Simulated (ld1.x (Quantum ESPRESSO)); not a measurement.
# Gallium: generating and testing a PAW potential

Aim: build the potential from the settings below, then test how well it stands in for the atom: other configurations, scattering, ghost states and the plane-wave cutoff that it needs.

Program: ld1.x (Quantum ESPRESSO) 7.5. Reference atom: PBE, scalar-relativistic, spherical and spin-unpolarised. All values are calculated.

**1. Settings**

Typed settings, in words:

- element: gallium (Ga, Z = 31)
- type: PAW
- frozen core: [Ne]
- valence charge: 21
- reference configuration: 3s2 3p6 3d10 4s2 4p1
- partial waves: 3s (bound): rcut 0.85, rcutus 1.15 bohr; 4s (bound): rcut 0.85, rcutus 1.15 bohr; 3p (bound): rcut 0.95, rcutus 1.10 bohr; 4p (bound): rcut 0.95, rcutus 1.10 bohr; 3d (bound): rcut 0.55, rcutus 0.70 bohr; 3d channel at -0.8 Ry: rcut 0.55, rcutus 0.70 bohr
- local potential: all-electron potential smoothed inside 0.55 bohr (lloc = -1)
- core correction: not asked for
- augmentation charge: BESSEL, radius 0.60 bohr

**2. Generating the potential**

Ga.in

```
 &input
   title='Ga', zed=31., rel=1, dft='PBE', iswitch=3,
   config='[Ar] 3d10 4s2 4p1',
   nld=3, rlderiv=1.25, eminld=-13.0, emaxld=5.0, deld=0.04
 /
 &inputp
   pseudotype=3, lpaw=.true., tm=.true., lloc=-1, rcloc=0.55,
   nlcc=.false.,
   which_augfun='BESSEL', rmatch_augfun=0.60,
   file_pseudopw='Ga.UPF', file_wfcaegen='ae.wfc', file_wfcncgen='nc.wfc', file_beta='beta', file_chi='chi', file_wfcusgen='us.wfc'
 /
6
3S  1  0   2.00   0.00  0.85  1.15  0.0
4S  2  0   2.00   0.00  0.85  1.15  0.0
3P  2  1   6.00   0.00  0.95  1.10  0.0
4P  3  1   1.00   0.00  0.95  1.10  0.0
3D  3  2  10.00   0.00  0.55  0.70  0.0
3D  3  2   0.00  -0.80  0.55  0.70  0.0
 &test
   configts(1)='3s2 3p6 3d10 4s2 4p1'
 /
```

The run is started by

```console
$ ld1.x < Ga.in > Ga.out
```

What the program wrote to Ga.out (without the banner and most projector matrices):

```text
     Program LD1 v.7.5
     --------------------------- All-electron run ----------------------------

     Ga
     scalar relativistic calculation

     atomic number is 31.00
     dft =PBE   lsd =0 sic =0 latt =0  beta=0.20 tr2=1.0E-14
     Exchange-correlation= PBE
                           (   1   4   3   4   0   0   0)
     mesh =1205 r(mesh) = 101.09016 a.u. xmin = -7.00 dx = 0.01250
     1 Ry =  13.60569312 eV, c = 137.03599908

     n l     nl                  e(Ry)          e(Ha)          e(eV)
     1 0     1S 1( 2.00)      -751.8885      -375.9443    -10229.9645
     2 0     2S 1( 2.00)       -92.7792       -46.3896     -1262.3250
     2 1     2P 1( 6.00)       -80.7630       -40.3815     -1098.8366
     3 0     3S 1( 2.00)       -10.8870        -5.4435      -148.1258
     3 1     3P 1( 6.00)        -7.2660        -3.6330       -98.8592
     3 2     3D 1(10.00)        -1.4078        -0.7039       -19.1544
     4 0     4S 1( 2.00)        -0.6577        -0.3288        -8.9483
     4 1     4P 1( 1.00)        -0.1896        -0.0948        -2.5791

     final scf error:  1.8E-15 reached in  28 iterations

     Etot =   -3887.879138 Ry,   -1943.939569 Ha,  -52897.290452 eV

     Ekin =    3953.977613 Ry,    1976.988806 Ha,   53796.606017 eV
     Encl =   -9369.232565 Ry,   -4684.616282 Ha, -127474.903073 eV
     Eh   =    1678.315257 Ry,     839.157629 Ha,   22834.642352 eV
     Exc  =    -150.939443 Ry,     -75.469722 Ha,   -2053.635748 eV

     normalization and overlap integrals

     s(1S/1S) =  1.000000  <r> =   0.0486  <r2> =    0.0032  r(max) =   0.0319
     s(2S/2S) =  1.000000  <r> =   0.2178  <r2> =    0.0560  r(max) =   0.1833
     s(2P/2P) =  1.000000  <r> =   0.1907  <r2> =    0.0446  r(max) =   0.1464
     s(3S/3S) =  1.000000  <r> =   0.6518  <r2> =    0.4906  r(max) =   0.5647
     s(3P/3P) =  1.000000  <r> =   0.6791  <r2> =    0.5442  r(max) =   0.5647
     s(3D/3D) =  1.000000  <r> =   0.8106  <r2> =    0.8629  r(max) =   0.5305
     s(4S/4S) =  1.000000  <r> =   2.3423  <r2> =    6.3902  r(max) =   1.8984
     s(4P/4P) =  1.000000  <r> =   3.4262  <r2> =   14.2371  r(max) =   2.5307

     ------------------------ End of All-electron run ------------------------

     --------------------- Generating PAW atomic setup --------------------

      Generating local potential from pseudized AE potential:
      Matching radius rcloc =   0.5500

      Local pseudo, rcloc= 0.544 Estimated cut-off energy=    82.37 Ry

      Computing core charge for PAW:

       r > 0.29 : true rho core
       r < 0.29 : rho core = a sin(br)/r    a=  96.81  b=   8.80

      Integrated core pseudo-charge :   4.53
      Wfc-us  3S rcutus= 1.151  Estimated cut-off energy=    41.48 Ry
      Wfc-us  4S rcutus= 1.151  Estimated cut-off energy=    85.40 Ry
      Wfc-us  3P rcutus= 1.095  Estimated cut-off energy=    70.03 Ry
      Wfc-us  4P rcutus= 1.095  Estimated cut-off energy=   130.20 Ry
      Wfc-us  3D rcutus= 0.698  Estimated cut-off energy=   231.45 Ry
      Wfc-us  3D rcutus= 0.698  Estimated cut-off energy=   233.30 Ry

     Required augmentation: BESSEL   radius:    0.600000
     Suggested rho cutoff for augmentation: 274.78 Ry

     Estimated PAW energy = -618.136944 Ryd

     The PAW screened D coefficients
    22.26135    15.24366     0.00000     0.00000     0.00000     0.00000
    15.24366     8.58093     0.00000     0.00000     0.00000     0.00000
     0.00000     0.00000     1.02569     1.98103     0.00000     0.00000
     0.00000     0.00000     1.98103     0.70329     0.00000     0.00000
     0.00000     0.00000     0.00000     0.00000    -1.76597    -1.25828
     0.00000     0.00000     0.00000     0.00000    -1.25828    -0.89591

     The PAW descreened D coefficients (US)
    12.15146    -3.20254     0.00000     0.00000     0.00000     0.00000
    -3.20254    -3.59957     0.00000     0.00000     0.00000     0.00000
     0.00000     0.00000    18.80386    -1.37290     0.00000     0.00000
     0.00000     0.00000    -1.37290    -1.84089     0.00000     0.00000
     0.00000     0.00000     0.00000     0.00000     5.16352     3.79284
     0.00000     0.00000     0.00000     0.00000     3.79284     2.78546

     ------------------- End of pseudopotential generation -------------------

     [... the all-electron block is printed once more ...]


     Computing logarithmic derivative in   1.24892
     Computing logarithmic derivative in   1.24892
     Computing the partial wave expansion
     R is outside the sphere for l=    0 j= 0.00
     R is outside the sphere for l=    0 j= 0.00
     R is outside the sphere for l=    1 j= 0.00
     R is outside the sphere for l=    1 j= 0.00
     R is outside the sphere for l=    2 j= 0.00
     R is outside the sphere for l=    2 j= 0.00

     ---------------------- Testing the pseudopotential ----------------------

     Ga
     scalar relativistic calculation

     atomic number is 31.00   valence charge is 21.00
     dft = SLA  PW   PBX  PBC   lsd =0 sic =0 latt =0  beta=0.20 tr2=1.0E-14
     mesh =1205 r(mesh) = 101.09016 xmin = -7.00 dx = 0.01250

     n l     nl             e AE (Ry)        e PS (Ry)    De AE-PS (Ry)
     1 0     3S   1( 2.00)      -10.88704      -10.88695       -0.00010
     2 1     3P   1( 6.00)       -7.26602       -7.26590       -0.00011
     3 2     3D   1(10.00)       -1.40782       -1.40774       -0.00009
     2 0     4S   1( 2.00)       -0.65769       -0.65768       -0.00001
     3 1     4P   1( 1.00)       -0.18956       -0.18955       -0.00001

     eps = 4.9E-15  iter =  8

     Etot =   -3887.879138 Ry,   -1943.939569 Ha,  -52897.290452 eV
     Etotps =  -618.136978 Ry,    -309.068489 Ha,   -8410.182026 eV

     Ekin =     572.004861 Ry,     286.002431 Ha,    7782.522604 eV
     Encl =   -1490.770708 Ry,    -745.385354 Ha,  -20282.968769 eV
     Ehrt =     451.568594 Ry,     225.784297 Ha,    6143.903712 eV
     Ecxc =    -150.939725 Ry,     -75.469862 Ha,   -2053.639573 eV

     ---------------------- End of pseudopotential test ----------------------
```

Run time: 1.6 s. Hardware: 1 thread of Neoverse-V2, shared host. This counts the later configuration tests of the new file too.

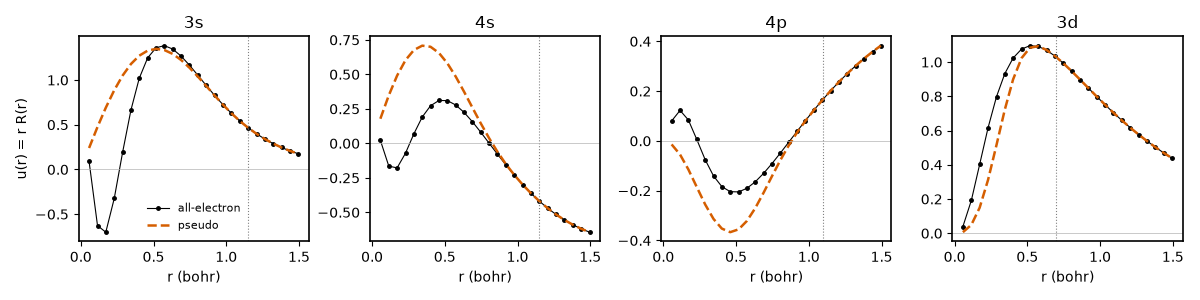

All-electron and pseudo partial waves (3s, 4s, 4p, 3d), with the matching radii dotted. The curves join 26 sampled radii, too few to resolve the innermost nodes.

**3. Testing the new file in other configurations**

Ga.test.in

```
 &input
   title='Ga', zed=31., rel=1, dft='PBE', iswitch=2,
   config='[Ar] 3d10 4s2 4p1'
 /
 &test
   file_pseudo='Ga.UPF', nconf=8,
   configts(1)='3s2 3p6 3d10 4s2 4p1',
   configts(2)='3s2 3p6 3d10 4s2 4p0',
   configts(3)='3s2 3p6 3d10 4s1 4p0',
   configts(4)='3s2 3p6 3d10 4s0 4p0',
   configts(5)='3s1 3p6 3d10 4s2 4p1',
   configts(6)='3s2 3p6 3d10 4s1 4p1',
   configts(7)='3s2 3p6 3d9 4s2 4p1',
   configts(8)='3s2 3p6 3d10 4s2 4p1.3'
 /
```

The run is started by

```console
$ ld1.x < Ga.test.in > Ga.test.out
```

Ga.test.out, the pseudopotential blocks:

```text
     ---------------------- Testing the pseudopotential ----------------------

     Ga
     scalar relativistic calculation

     atomic number is 31.00   valence charge is 21.00
     dft =SLA  PW   PBX  PBC   lsd =0 sic =0 latt =0  beta=0.20 tr2=1.0E-14
     mesh =1205 r(mesh) = 101.09016 xmin = -7.00 dx = 0.01250

     n l     nl             e AE (Ry)        e PS (Ry)    De AE-PS (Ry)
     1 0     3S   1( 2.00)      -10.88704      -10.88695       -0.00010
     2 1     3P   1( 6.00)       -7.26602       -7.26590       -0.00011
     3 2     3D   1(10.00)       -1.40782       -1.40774       -0.00009
     2 0     4S   1( 2.00)       -0.65769       -0.65768       -0.00001
     3 1     4P   1( 1.00)       -0.18956       -0.18955       -0.00001

     eps = 4.9E-15  iter =  8

     Etot =   -3887.879138 Ry,   -1943.939569 Ha,  -52897.290452 eV
     Etotps =  -618.136978 Ry,    -309.068489 Ha,   -8410.182026 eV

     Ekin =     572.004861 Ry,     286.002431 Ha,    7782.522604 eV
     Encl =   -1490.770708 Ry,    -745.385354 Ha,  -20282.968769 eV
     Ehrt =     451.568594 Ry,     225.784297 Ha,    6143.903712 eV
     Ecxc =    -150.939725 Ry,     -75.469862 Ha,   -2053.639573 eV

     ---------------------- End of pseudopotential test ----------------------

     ---------------------- Testing the pseudopotential ----------------------

     Ga
     [...]
     n l     nl             e AE (Ry)        e PS (Ry)    De AE-PS (Ry)
     1 0     3S   1( 2.00)      -11.49565      -11.49536       -0.00029
     2 1     3P   1( 6.00)       -7.87490       -7.87479       -0.00012
     3 2     3D   1(10.00)       -2.01549       -2.01523       -0.00025
     2 0     4S   1( 2.00)       -1.20034       -1.20023       -0.00011
     3 1     4P   1( 0.00)       -0.66647       -0.66638       -0.00009

     eps = 7.2E-15  iter = 11

     Etot =   -3887.461073 Ry,   -1943.730537 Ha,  -52891.602393 eV
     Etotps =  -617.718903 Ry,    -308.859451 Ha,   -8404.493830 eV
     dEtot_ae =       0.418065 Ry
     dEtot_ps =       0.418075 Ry,   Delta E=      -0.000010 Ry

     [...]
     ---------------------- End of pseudopotential test ----------------------

     ---------------------- Testing the pseudopotential ----------------------

     Ga
     [...]
     n l     nl             e AE (Ry)        e PS (Ry)    De AE-PS (Ry)
     1 0     3S   1( 2.00)      -12.38148      -12.38111       -0.00037
     2 1     3P   1( 6.00)       -8.76072       -8.76099        0.00027
     3 2     3D   1(10.00)       -2.89274       -2.89237       -0.00037
     2 0     4S   1( 1.00)       -1.91606       -1.91574       -0.00032
     3 1     4P   1( 0.00)       -1.30377       -1.30344       -0.00033

     eps = 4.3E-15  iter = 11

     Etot =   -3885.908206 Ry,   -1942.954103 Ha,  -52870.474558 eV
     Etotps =  -616.166096 Ry,    -308.083048 Ha,   -8383.366817 eV
     dEtot_ae =       1.970932 Ry
     dEtot_ps =       1.970882 Ry,   Delta E=       0.000050 Ry

     [...]
     ---------------------- End of pseudopotential test ----------------------

     ---------------------- Testing the pseudopotential ----------------------

     Ga
     [...]
     n l     nl             e AE (Ry)        e PS (Ry)    De AE-PS (Ry)
     1 0     3S   1( 2.00)      -13.35950      -13.36016        0.00066
     2 1     3P   1( 6.00)       -9.73803       -9.73980        0.00176
     3 2     3D   1(10.00)       -3.85756       -3.85794        0.00038
     2 0     4S   1( 0.00)       -2.68834       -2.68822       -0.00011
     3 1     4P   1( 0.00)       -1.99942       -1.99897       -0.00045

     eps = 5.7E-15  iter = 12

     Etot =   -3883.609747 Ry,   -1941.804873 Ha,  -52839.202424 eV
     Etotps =  -613.867683 Ry,    -306.933842 Ha,   -8352.095317 eV
     dEtot_ae =       4.269391 Ry
     dEtot_ps =       4.269294 Ry,   Delta E=       0.000097 Ry

     [...]
     ---------------------- End of pseudopotential test ----------------------

     ---------------------- Testing the pseudopotential ----------------------

     Ga
     [...]
     n l     nl             e AE (Ry)        e PS (Ry)    De AE-PS (Ry)
     1 0     3S   1( 1.00)      -12.34532      -12.33691       -0.00841  !
     2 1     3P   1( 6.00)       -8.70792       -8.69936       -0.00856  !
     3 2     3D   1(10.00)       -2.78038       -2.77273       -0.00765  !
     2 0     4S   1( 2.00)       -1.42685       -1.42659       -0.00026
     3 1     4P   1( 1.00)       -0.81928       -0.81893       -0.00035

     eps = 1.7E-15  iter = 15

     Etot =   -3876.289000 Ry,   -1938.144500 Ha,  -52739.598585 eV
     Etotps =  -606.547536 Ry,    -303.273768 Ha,   -8252.499641 eV
     dEtot_ae =      11.590138 Ry
     dEtot_ps =      11.589442 Ry,   Delta E=       0.000697 Ry

     [...]
     ---------------------- End of pseudopotential test ----------------------

     ---------------------- Testing the pseudopotential ----------------------

     Ga
     [...]
     n l     nl             e AE (Ry)        e PS (Ry)    De AE-PS (Ry)
     1 0     3S   1( 2.00)      -11.63431      -11.63408       -0.00023
     2 1     3P   1( 6.00)       -8.01339       -8.01341        0.00002
     3 2     3D   1(10.00)       -2.14975       -2.14954       -0.00020
     2 0     4S   1( 1.00)       -1.28054       -1.28041       -0.00013
     3 1     4P   1( 1.00)       -0.73071       -0.73060       -0.00011

     eps = 6.5E-15  iter = 14

     Etot =   -3886.919219 Ry,   -1943.459609 Ha,  -52884.230082 eV
     Etotps =  -617.177027 Ry,    -308.588513 Ha,   -8397.121231 eV
     dEtot_ae =       0.959920 Ry
     dEtot_ps =       0.959951 Ry,   Delta E=      -0.000031 Ry

     [...]
     ---------------------- End of pseudopotential test ----------------------

     ---------------------- Testing the pseudopotential ----------------------

     Ga
     [...]
     n l     nl             e AE (Ry)        e PS (Ry)    De AE-PS (Ry)
     1 0     3S   1( 2.00)      -12.26241      -12.25485       -0.00756  !
     2 1     3P   1( 6.00)       -8.62560       -8.61774       -0.00786  !
     3 2     3D   1( 9.00)       -2.71320       -2.70633       -0.00687  !
     2 0     4S   1( 2.00)       -1.42025       -1.41991       -0.00035
     3 1     4P   1( 1.00)       -0.81681       -0.81651       -0.00030

     eps = 1.9E-15  iter = 17

     Etot =   -3885.843536 Ry,   -1942.921768 Ha,  -52869.594673 eV
     Etotps =  -616.103973 Ry,    -308.051987 Ha,   -8382.521595 eV
     dEtot_ae =       2.035602 Ry
     dEtot_ps =       2.033004 Ry,   Delta E=       0.002598 Ry

     [...]
     ---------------------- End of pseudopotential test ----------------------

     ---------------------- Testing the pseudopotential ----------------------

     Ga
     [...]
     n l     nl             e AE (Ry)        e PS (Ry)    De AE-PS (Ry)
     1 0     3S   1( 2.00)      -10.74610      -10.74603       -0.00006
     2 1     3P   1( 6.00)       -7.12502       -7.12493       -0.00009
     3 2     3D   1(10.00)       -1.26683       -1.26677       -0.00006
     2 0     4S   1( 2.00)       -0.52577       -0.52577        0.00000
     3 1     4P   1( 1.30)       -0.07511       -0.07511       -0.00001

     eps = 5.3E-15  iter = 13

     Etot =   -3887.918382 Ry,   -1943.959191 Ha,  -52897.824395 eV
     Etotps =  -618.176221 Ry,    -309.088110 Ha,   -8410.715955 eV
     dEtot_ae =      -0.039244 Ry
     dEtot_ps =      -0.039243 Ry,   Delta E=      -0.000001 Ry

     [...]
     ---------------------- End of pseudopotential test ----------------------
```

The tests as a table, with energies relative to 3s2 3p6 3d10 4s2 4p1.

| valence configuration | charge | ΔE all-electron (eV) | error AE − PS (meV) |
| --- | --- | --- | --- |
| 3s2 3p6 3d10 4s2 4p0 | +1 | 5.688 | -0.1 |
| 3s2 3p6 3d10 4s1 4p0 | +2 | 26.816 | +0.7 |
| 3s2 3p6 3d10 4s0 4p0 | +3 | 58.088 | +1.3 |
| 3s1 3p6 3d10 4s2 4p1 | +1 | 157.692 | +9.5 |
| 3s2 3p6 3d10 4s1 4p1 | +1 | 13.060 | -0.4 |
| 3s2 3p6 3d9 4s2 4p1 | +1 | 27.696 | +35 |
| 3s2 3p6 3d10 4s2 4p1.3 | -0.3 | -0.534 | 0.0 |

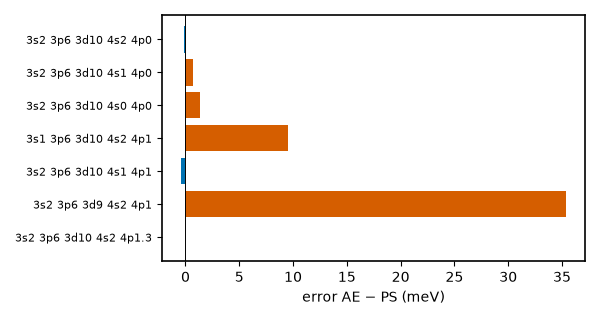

Error of the potential in each test configuration.

**4. Scattering by logarithmic derivatives**

Taken from the files of the generation run. The phase is arctan(r·u′/u) with u = r·R, unwrapped, with energies in Ry. A pole is an energy at which the radial function vanishes at the test radius. The pseudo phase is shifted by a multiple of π to meet the all-electron one at the reference energy. Levels narrower than the energy grid can be missing from the poles. Left out: s, p, where the overlap operator is not positive , so their phases aren't trusted. The last column is the largest difference on the grid between −1 and +1 Ry.

| channel | radius (bohr) | reference (Ry) | poles AE | poles PS | window around the reference with phases within 0.05 rad (Ry) | largest difference near zero (rad) |
| --- | --- | --- | --- | --- | --- | --- |
| d | 1.25 | -1.41 | 0.09 | 0.09 | the whole range | 0.001 |

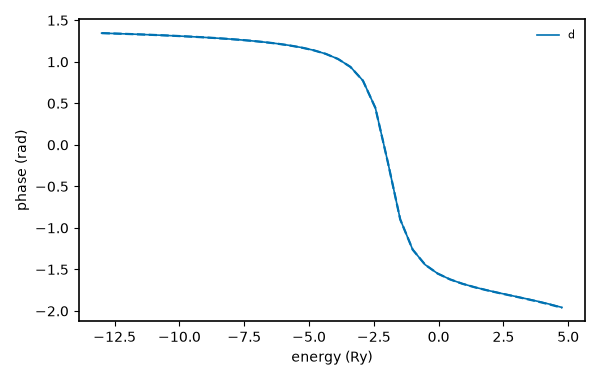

Phases by channel: all-electron solid, pseudo dashed.

**5. Plane-wave convergence, by spherical Bessel functions**

A separate test, outside the generator: the pseudo-atom's Hamiltonian at the reference potential is diagonalised in spherical Bessel functions j_l(qr) that vanish at 20 bohr, with q² up to the cutoff.

No cutoffs are read. The overlap operator is not positive in s, p (lowest eigenvalue -0.541), so the test is not defined there. The ghost test is not conclusive.

**6. Outcome**

| quantity | value |
| --- | --- |
| cutoffs | not determined |
| bound ghosts | not determined |
| largest test error (AE − PS) | +35 meV, for 3s2 3p6 3d9 4s2 4p1 |
| largest phase difference near zero energy, channels read | 0.001 rad |
| lowest eigenvalue of the overlap (Bessel basis) | -0.541 (p) |

The overlap operator is not positive definite in s, p, so a plane-wave run would break down once the basis is large enough. The worst unpolarised test, 3s2 3p6 3d9 4s2 4p1, is off by 35 meV on 27.7 eV; by total energies transferability rates as fair. No cutoffs are read. Ghosts could not be judged. Near zero energy the phases of the channels with partial waves that could be evaluated agree within 0.001 rad. All of this concerns the isolated atom, not yet a solid.
